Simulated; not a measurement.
Run report: HfCo, single-point calculation (part 1 of 2)

- system: HfCo (Pm-3m, 2 atoms in the cell)
- method: DFT HSE06, scalar-relativistic, plane waves, PAW, spin-polarised (unnamed code)

Figures and captions count atoms from 1; the log counts them from 0 in places.

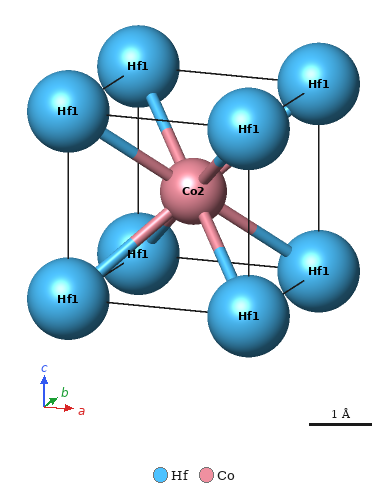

Fig. 1: The structure as given in the input (ball-and-stick view of the cell of the calculation, seen slightly off an axis; atoms are numbered from 1 in the order of the input). An atom can appear more than once, as a periodic image. Near neighbours in the periodic cell (some may lie outside the picture): Hf has 8 Co at 2.74 Å; Co has 8 Hf at 2.74 Å.

**Input**
```yaml
crystal:
  lattice:
    - [3.1650569482, 0.0, 0.0]
    - [0.0, 3.1650569482, 0.0]
    - [0.0, 0.0, 3.1650569482]
  atoms:
    - { symbol: Hf, position: [0.0, 0.0, 0.0] }
    - { symbol: Co, position: [0.5, 0.5, 0.5], spin: 1.5 }
basis:
  ecutwfc: 420
  ecutrho_ratio: 4
kpoints:
  mp_grid: { grid: [8, 8, 8] }
hamiltonian:
  xc: hse06
scf:
  occupations: { method: gaussian, width: 0.05 }
output:
  forces: true
  stress: true
  eigenvalues: true
  populations: true
  write_density: true
  write_potential: true
  elf: true
  volumetric_format: npy
magnetization:
  spin_polarized: true
```

Launched with:
```bash
dft run input.yaml --threads 2 --pin off --max-ram 2662MiB --backend cpu --events-out ev --progress --plain --runs-dir out
```

**What the program printed**
```
Warning: output.stress: scf.convergence.dr2_threshold = 1e-7 eV (the SCF's general default) is looser than the 2e-10 eV advised for a printed stress (1e-10 eV for each atom of the cell: 2). What an SCF threshold leaves in a stress goes as its square root, and in the free energy as the threshold itself, and one threshold admits the most on a small cell: of the crystals measured, under no hybrid functional and no lock of the moments, on runs that ended without the residual-converged pass, on stresses that held no estimate of that error, the worst erred by over 100 MPa in a component at 1e-7 eV an atom and by under 5 at 1e-10. Set scf.convergence.dr2_threshold to 2e-10 eV or tighter. The threshold is an SCF's pass mark: one that does not reach it within its budget of iterations ends unconverged, or closes short of it on a stop that the run arms, and scf.convergence.dr2_threshold's page says what that costs each kind of run
Warning: output.stress: scf.exx.energy_threshold = 1e-6 eV is looser than the 2e-8 eV advised for a stress under a hybrid functional (1e-8 eV for each atom of the cell: 2). Every SCF of the exchange loop can meet its threshold on dr2 while the loop round them stops early: no threshold on dr2 bounds what that leaves in the stress. Set scf.exx.energy_threshold to 2e-8 eV or tighter. The threshold is the loop's pass mark: a loop that does not reach it within its budget of cycles ends unconverged, and scf.exx.energy_threshold's page has the law
Engine: dft, aarch64-unknown-linux-gnu
Pseudopotentials: kind: paw
Pseudopotential: Hf, paw, valence charge 26, recommended cutoff 420 eV (normal), Hf.paw
Pseudopotential: Co, paw, valence charge 17, recommended cutoff 420 eV (normal), Co.paw
Functional definition: HSE06
  parameter a = 0.25
  parameter omega = 0.11/bohr
  exchange = pbe_x - a*pbe_x_sr(omega) + a*exact_x_sr(omega)
  correlation = pbe_c
Crystal: 2 atoms, lattice volume = 31.706 Å³
Basis set: ecut = 420 eV, 619 PW (Γ), exchange–correlation on 48×48×48 points (8 copies of the dense FFT grid, shifted against one another)
Bands: 27, of which v1, the nominal top of the filled ones, is band 22 counted from 1 (21 counted from 0)
Symmetry: 48 space group operations
Space group: Pm-3m (ITA 221), of the structure as read, at distance tolerance 3.2e-5 Å
Magnetic group: BNS 221.92 (UNI 1594), of the structure as read, at distance tolerance 3.2e-5 Å
k-points: 35 of 512
Non-local potential: Hf, projectors of the file, l = 0: 3, l = 1: 2, l = 2: 2, l = 3: 3
Non-local potential: Co, projectors of the file, l = 0: 3, l = 1: 2, l = 2: 3, l = 3: 1
PAW form: soft (Blöchl's): semilocal exchange-correlation on the pseudo side does not see the compensation charge
PAW frozen core: Hf, regenerated for the run's functional, and the local potential with it (the file was generated under x = pbe(κ = 0.804, μ = 0.2195149727645171), c = pbe(β = 0.06672455060314922))
PAW frozen core: Co, regenerated for the run's functional, and the local potential with it (the file was generated under x = pbe(κ = 0.804, μ = 0.2195149727645171), c = pbe(β = 0.06672455060314922))
PAW one-centre angular grid: Hf, 590 points (default); XC on 64 Gauss nodes
PAW one-centre angular grid: Co, 590 points (default); XC on 64 Gauss nodes
Initial density: superposition of atomic densities (chi_scale 0.1, normalization cell)
Starting moments: Σ|m| = 1.5 μB on 1 of 2 sites
Initial wavefunctions: pseudopotential atomic-orbital guess
Functional: x = pbe(κ = 0.804, μ = 0.2195149727645171), c = pbe(β = 0.06672455060314922), warm-up for x = pbe(κ = 0.804, μ = 0.2195149727645171) + 0.25 (exact − pbe) at short range (hse, ω = 0.20786987370883472 Å⁻¹), c = pbe(β = 0.06672455060314922); HSE06 as pw.x's `hse` composes it (authors' and Libxc's form: `xc: wpbeh`)
iter 1 solved again at ethr=2.91e-2 eV; its pass at ethr=1.00e-1 eV (dr2=1.25e1 eV) is discarded
SCF iter   1: F=—  HF=-20849.382692 eV  |F-HF|=—  |Δ(HF+E_count)|=         —  Δρ=1.64e-1 (↑3.81e-2 ↓1.64e-1)  dr2=1.25e1  dr2_m=1.50e0  M=0.449 μB ∫|m|=0.549 μB  β_m=0.30  ethr=2.91e-2  ⟨swp⟩=2.1  Hψ=8491  notcnv=0
preconditioner: auto → none  [insulator: Δε(μ)=0.055 eV  Ē_g=14.301 eV  σ=0.050 eV  W_gap=0.55  n_scr=18 (ndim 8)  ℏωp=37.9 eV  f_vac=0.000  D(μ)=1.11/eV (n_scr^D=6)]
SCF iter   2: F=—  HF=-20855.701722 eV  |F-HF|=—  |Δ(HF+E_count)|=    6.32e0  Δρ=3.64e-1 (↑3.64e-1 ↓3.31e-1)  dr2=1.27e2  dr2_m=1.05e-1  M=0.891 μB ∫|m|=1.109 μB  β_m=0.30  ethr=2.91e-2  ⟨swp⟩=4.3  Hψ=4746  notcnv=0
preconditioner: auto → Kerker (q_TF=auto, 2.870 Å⁻¹)  [metal: Δε(μ)=0.016 eV  Ē_g=15.838 eV  σ=0.050 eV  W_gap=0.18  n_scr=18 (ndim 8)  ℏωp=37.9 eV  f_vac=0.000  D(μ)=4.83/eV (n_scr^D=80)]
spin=Collinear: Kerker preconditioning applied to the charge; magnetization (m = ρ↑ − ρ↓) channel mixes plain (no charge-response kernel on spin).
SCF iter   3: F=—  HF=-20848.472332 eV  |F-HF|=—  |Δ(HF+E_count)|=    7.23e0  Δρ=5.18e-2 (↑2.01e-2 ↓5.18e-2)  dr2=1.63e0  dr2_m=2.22e-1  M=0.643 μB ∫|m|=0.820 μB  β_m=0.30  ethr=2.91e-2  ⟨swp⟩=3.9  Hψ=4674  notcnv=0
SCF iter   4: F=—  HF=-20851.175425 eV  |F-HF|=—  |Δ(HF+E_count)|=    2.70e0  Δρ=1.92e-1 (↑1.44e-1 ↓1.92e-1)  dr2=4.26e1  dr2_m=2.07e-1  M=1.007 μB ∫|m|=1.457 μB  β_m=1.00  ethr=3.79e-3  ⟨swp⟩=4.5  Hψ=5451  notcnv=0
iter 5 solved again at ethr=2.25e-4 eV; its pass at ethr=3.79e-3 eV (dr2=9.66e-2 eV) is discarded
SCF iter   5: F=—  HF=-20848.229039 eV  |F-HF|=—  |Δ(HF+E_count)|=    2.95e0  Δρ=2.59e-2 (↑1.19e-2 ↓2.59e-2)  dr2=9.86e-2  dr2_m=9.42e-2  M=0.863 μB ∫|m|=1.154 μB  β_m=0.30  ethr=2.25e-4  ⟨swp⟩=2.7  Hψ=8988  notcnv=0  defer=1
SCF iter   6: F=—  HF=-20848.250556 eV  |F-HF|=—  |Δ(HF+E_count)|=   2.15e-2  Δρ=1.49e-2 (↑8.06e-3 ↓1.49e-2)  dr2=2.41e-2  dr2_m=3.53e-2  M=0.880 μB ∫|m|=1.175 μB  β_m=1.00  ethr=2.25e-4  ⟨swp⟩=2.1  Hψ=3783  notcnv=0
SCF iter   7: F=—  HF=-20848.274651 eV  |F-HF|=—  |Δ(HF+E_count)|=   2.41e-2  Δρ=5.44e-3 (↑4.24e-3 ↓5.44e-3)  dr2=2.30e-2  dr2_m=2.18e-4  M=0.877 μB ∫|m|=1.158 μB  β_m=0.30  ethr=5.59e-5  ⟨swp⟩=3.4  Hψ=4828  notcnv=0
SCF iter   8: F=—  HF=-20848.278699 eV  |F-HF|=—  |Δ(HF+E_count)|=   4.05e-3  Δρ=2.91e-3 (↑2.91e-3 ↓2.31e-3)  dr2=7.25e-3  dr2_m=1.74e-4  M=0.886 μB ∫|m|=1.168 μB  β_m=1.00  ethr=5.34e-5  ⟨swp⟩=2.0  Hψ=3527  notcnv=0
SCF iter   9: F=—  HF=-20848.280918 eV  |F-HF|=—  |Δ(HF+E_count)|=   2.22e-3  Δρ=2.44e-3 (↑2.44e-3 ↓1.03e-3)  dr2=3.22e-3  dr2_m=1.81e-4  M=0.893 μB ∫|m|=1.175 μB  β_m=1.00  ethr=1.69e-5  ⟨swp⟩=2.0  Hψ=3450  notcnv=0
SCF iter  10: F=—  HF=-20848.282453 eV  |F-HF|=—  |Δ(HF+E_count)|=   1.54e-3  Δρ=2.49e-3 (↑4.77e-4 ↓2.49e-3)  dr2=9.38e-4  dr2_m=6.11e-4  M=0.908 μB ∫|m|=1.191 μB  β_m=1.00  ethr=7.49e-6  ⟨swp⟩=2.9  Hψ=3516  notcnv=0
SCF iter  11: F=—  HF=-20848.283491 eV  |F-HF|=—  |Δ(HF+E_count)|=   1.04e-3  Δρ=1.83e-3 (↑3.88e-4 ↓1.83e-3)  dr2=1.19e-3  dr2_m=1.61e-4  M=0.915 μB ∫|m|=1.200 μB  β_m=1.00  ethr=2.18e-6  ⟨swp⟩=2.3  Hψ=3437  notcnv=0
SCF iter  12: F=—  HF=-20848.284258 eV  |F-HF|=—  |Δ(HF+E_count)|=   7.67e-4  Δρ=1.08e-3 (↑3.24e-4 ↓1.08e-3)  dr2=4.38e-4  dr2_m=4.48e-5  M=0.917 μB ∫|m|=1.204 μB  β_m=0.30  ethr=2.18e-6  ⟨swp⟩=2.2  Hψ=3424  notcnv=0
Mixer restart at iter 12: flushing history
spin-set hold released at iteration 12 (site moments contracting): the magnetisation degrees of freedom join the quasi-Newton model from the next iteration; the mixer history was flushed
SCF iter  13: F=—  HF=-20848.284887 eV  |F-HF|=—  |Δ(HF+E_count)|=   6.29e-4  Δρ=5.98e-4 (↑5.98e-4 ↓3.11e-4)  dr2=4.73e-5  dr2_m=3.89e-5  M=0.917 μB ∫|m|=1.206 μB  β_m=0.50  ethr=1.02e-6  ⟨swp⟩=3.1  Hψ=3669  notcnv=0
SCF iter  14: F=—  HF=-20848.285563 eV  |F-HF|=—  |Δ(HF+E_count)|=   6.76e-4  Δρ=2.77e-3 (↑3.05e-4 ↓2.77e-3)  dr2=2.19e-3  dr2_m=4.96e-4  M=0.928 μB ∫|m|=1.219 μB  β_m=0.33  ethr=1.10e-7  ⟨swp⟩=4.4  Hψ=4453  notcnv=0  recentre
SCF iter  15: F=—  HF=-20848.285544 eV  |F-HF|=—  |Δ(HF+E_count)|=   1.96e-5  Δρ=1.11e-3 (↑3.68e-4 ↓1.11e-3)  dr2=1.68e-4  dr2_m=1.52e-4  M=0.926 μB ∫|m|=1.218 μB  β_m=0.59  ethr=1.10e-7  ⟨swp⟩=4.0  Hψ=4382  notcnv=0
SCF iter  16: F=—  HF=-20848.285873 eV  |F-HF|=—  |Δ(HF+E_count)|=   3.29e-4  Δρ=5.08e-4 (↑5.08e-4 ↓3.98e-4)  dr2=1.77e-4  dr2_m=1.14e-6  M=0.930 μB ∫|m|=1.231 μB  β_m=0.65  ethr=1.10e-7  ⟨swp⟩=4.5  Hψ=4980  notcnv=0
SCF iter  17: F=—  HF=-20848.285904 eV  |F-HF|=—  |Δ(HF+E_count)|=   3.17e-5  Δρ=2.75e-4 (↑2.11e-4 ↓2.75e-4)  dr2=5.65e-5  dr2_m=8.30e-7  M=0.934 μB ∫|m|=1.239 μB  β_m=0.62  ethr=1.10e-7  ⟨swp⟩=3.6  Hψ=4331  notcnv=0
SCF iter  18: F=—  HF=-20848.285901 eV  |F-HF|=—  |Δ(HF+E_count)|=   3.11e-6  Δρ=2.82e-5 (↑2.07e-5 ↓2.82e-5)  dr2=7.16e-8  dr2_m=1.36e-7  M=0.935 μB ∫|m|=1.242 μB  β_m=0.81  ethr=1.10e-7  ⟨swp⟩=2.1  Hψ=3413  notcnv=0
SCF iter  19: F=—  HF=-20848.285902 eV  |F-HF|=—  |Δ(HF+E_count)|=   7.28e-7  Δρ=8.42e-5 (↑3.23e-5 ↓8.42e-5)  dr2=3.22e-6  dr2_m=2.04e-7  M=0.935 μB ∫|m|=1.243 μB  β_m=0.81  ethr=1.67e-10  ⟨swp⟩=5.1  Hψ=5939  notcnv=0
SCF iter  20: F=—  HF=-20848.285902 eV  |F-HF|=—  |Δ(HF+E_count)|=   6.11e-8  Δρ=3.22e-5 (↑1.53e-5 ↓3.22e-5)  dr2=5.19e-7  dr2_m=2.20e-8  M=0.935 μB ∫|m|=1.243 μB  β_m=0.73  ethr=1.67e-10  ⟨swp⟩=3.8  Hψ=4701  notcnv=0
SCF iter  21: F=—  HF=-20848.285902 eV  |F-HF|=—  |Δ(HF+E_count)|=   3.06e-8  Δρ=1.60e-5 (↑8.21e-6 ↓1.60e-5)  dr2=1.43e-7  dr2_m=6.59e-9  M=0.935 μB ∫|m|=1.243 μB  β_m=0.86  ethr=1.67e-10  ⟨swp⟩=3.9  Hψ=4267  notcnv=0
SCF iter  22: F=—  HF=-20848.285902 eV  |F-HF|=—  |Δ(HF+E_count)|=   3.22e-9  Δρ=6.07e-6 (↑3.57e-6 ↓6.07e-6)  dr2=2.35e-8  dr2_m=7.53e-10  M=0.935 μB ∫|m|=1.243 μB  β_m=0.84  ethr=1.67e-10  ⟨swp⟩=2.0  Hψ=3406  notcnv=0
SCF iter  23: F=-20848.285902 eV  HF=-20848.285902 eV  |F-HF|=2.73e-10  |Δ(HF+E_count)|=  5.68e-10  Δρ=5.01e-7 (↑3.71e-7 ↓5.01e-7)  dr2=1.67e-10  dr2_m=4.83e-12  M=0.935 μB ∫|m|=1.243 μB  ethr=5.47e-11  ⟨swp⟩=2.1  Hψ=3418  notcnv=0
SCF 1 converged in 23 iterations: F = -20848.285902 eV  dr2 = 1.67e-10
  greatest PAW one-centre occupation: 1.001 electrons in one spin orbital (limit 2), on the Co atom at site 1 (counted from 0), in its partial waves of l = 1
Initial density: handed on by an earlier stage of this run
Starting moments: Σ|m| = 1.5 μB on 1 of 2 sites; this step starts from the density that it was given
Initial wavefunctions: those handed on with the density
Functional: x = pbe(κ = 0.804, μ = 0.2195149727645171) + 0.25 (exact − pbe) at short range (hse, ω = 0.20786987370883472 Å⁻¹), c = pbe(β = 0.06672455060314922); HSE06 as pw.x's `hse` composes it (authors' and Libxc's form: `xc: wpbeh`)
Exchange kernel: α = 0.2500, screened, ω = 0.2079 Å⁻¹, Wigner–Seitz truncation, v(0) = 1046.8643 eV·Å³, q-mesh 8×8×8, nearest image of the exchange supercell L = 25.32 Å, pair-density grid 18×18×18, without the augmentation charges, whose exchange is taken in its separable form by FFT convolution over the k-point mesh (sized by the pseudopotential files, 24×24×24 at the most), smooth part of the exact exchange by density-matrix convolution
Frozen-core exchange: fock
iter 1 solved again at ethr=9.26e-4 eV; its pass at ethr=1.00e-1 eV (dr2=3.98e-1 eV) is discarded
SCF iter   1: F=—  HF=-20846.555745 eV  |F-HF|=—  |Δ(HF+E_count)|=         —  Δρ=3.94e-2 (↑3.94e-2 ↓1.03e-2)  dr2=4.68e-1  dr2_m=1.34e-1  M=0.967 μB ∫|m|=1.594 μB  β_m=0.30  ethr=9.26e-4  ⟨swp⟩=3.2  Hψ=7896  notcnv=0
preconditioner: auto → none  [insulator: Δε(μ)=0.065 eV  Ē_g=18.047 eV  σ=0.050 eV  W_gap=0.50  n_scr=18 (ndim 8)  ℏωp=37.9 eV  f_vac=0.000  D(μ)=0.67/eV (n_scr^D=0)]
SCF iter   2: F=—  HF=-20846.699194 eV  |F-HF|=—  |Δ(HF+E_count)|=   1.43e-1  Δρ=5.12e-2 (↑3.64e-3 ↓5.12e-2)  dr2=6.69e-1  dr2_m=1.81e-1  M=0.965 μB ∫|m|=1.827 μB  β_m=0.27  ethr=9.26e-4  ⟨swp⟩=3.6  Hψ=4638  notcnv=0
SCF iter   3: F=—  HF=-20846.640553 eV  |F-HF|=—  |Δ(HF+E_count)|=   5.86e-2  Δρ=2.97e-2 (↑2.97e-2 ↓1.23e-2)  dr2=1.48e-1  dr2_m=1.16e-1  M=0.965 μB ∫|m|=1.776 μB  β_m=0.15  ethr=9.26e-4  ⟨swp⟩=3.2  Hψ=4413  notcnv=0
SCF iter   4: F=—  HF=-20846.678864 eV  |F-HF|=—  |Δ(HF+E_count)|=   3.83e-2  Δρ=1.92e-2 (↑1.92e-2 ↓1.79e-2)  dr2=2.26e-2  dr2_m=9.69e-2  M=0.965 μB ∫|m|=1.924 μB  β_m=0.08  ethr=2.82e-4  ⟨swp⟩=2.7  Hψ=3894  notcnv=0
SCF iter   5: F=—  HF=-20846.721931 eV  |F-HF|=—  |Δ(HF+E_count)|=   4.31e-2  Δρ=1.55e-2 (↑1.54e-2 ↓1.55e-2)  dr2=1.22e-2  dr2_m=6.77e-2  M=0.965 μB ∫|m|=2.040 μB  β_m=0.25  ethr=9.19e-6  ⟨swp⟩=4.1  Hψ=4605  notcnv=0
SCF iter   6: F=—  HF=-20846.786186 eV  |F-HF|=—  |Δ(HF+E_count)|=   6.43e-2  Δρ=2.27e-3 (↑2.27e-3 ↓1.78e-3)  dr2=1.94e-3  dr2_m=7.36e-4  M=0.965 μB ∫|m|=2.409 μB  β_m=0.29  ethr=2.64e-6  ⟨swp⟩=5.1  Hψ=7009  notcnv=0
SCF iter   7: F=—  HF=-20846.786836 eV  |F-HF|=—  |Δ(HF+E_count)|=   6.50e-4  Δρ=1.60e-3 (↑1.57e-3 ↓1.60e-3)  dr2=4.34e-4  dr2_m=6.54e-4  M=0.964 μB ∫|m|=2.412 μB  β_m=0.48  ethr=2.64e-6  ⟨swp⟩=3.1  Hψ=4071  notcnv=0
SCF iter   8: F=-20846.787841 eV  HF=-20846.787762 eV  |F-HF|=7.90e-5  |Δ(HF+E_count)|=   9.26e-4  Δρ=7.37e-4 (↑3.01e-4 ↓7.37e-4)  dr2=1.82e-4  dr2_m=6.21e-5  M=0.961 μB ∫|m|=2.448 μB  ethr=2.50e-7  ⟨swp⟩=4.8  Hψ=5546  notcnv=0
SCF 2 stopped early in 8 iterations: F = -20846.787841 eV  dr2 = 1.82e-4
  greatest PAW one-centre occupation: 1.004 electrons in one spin orbital (limit 2), on the Co atom at site 1 (counted from 0), in its partial waves of l = 1
hybrid outer 1: dexx = +5.002e-1 eV, tail = 5.19e-3 eV
Exchange kernel: α = 0.2500, screened, ω = 0.2079 Å⁻¹, Wigner–Seitz truncation, v(0) = 1046.8643 eV·Å³, q-mesh 8×8×8, nearest image of the exchange supercell L = 25.32 Å, pair-density grid 18×18×18, without the augmentation charges, whose exchange is taken in its separable form by FFT convolution over the k-point mesh (sized by the pseudopotential files, 24×24×24 at the most), smooth part of the exact exchange by density-matrix convolution
Frozen-core exchange: fock
```

The HSE06 single point behind this (2 atoms in its input) needed 4.1 min (wall time) on 2 threads of Arm Neoverse V1, with a peak memory of 2.1 GiB. The host was shared, so the time is rough. The unnamed code was a development build.
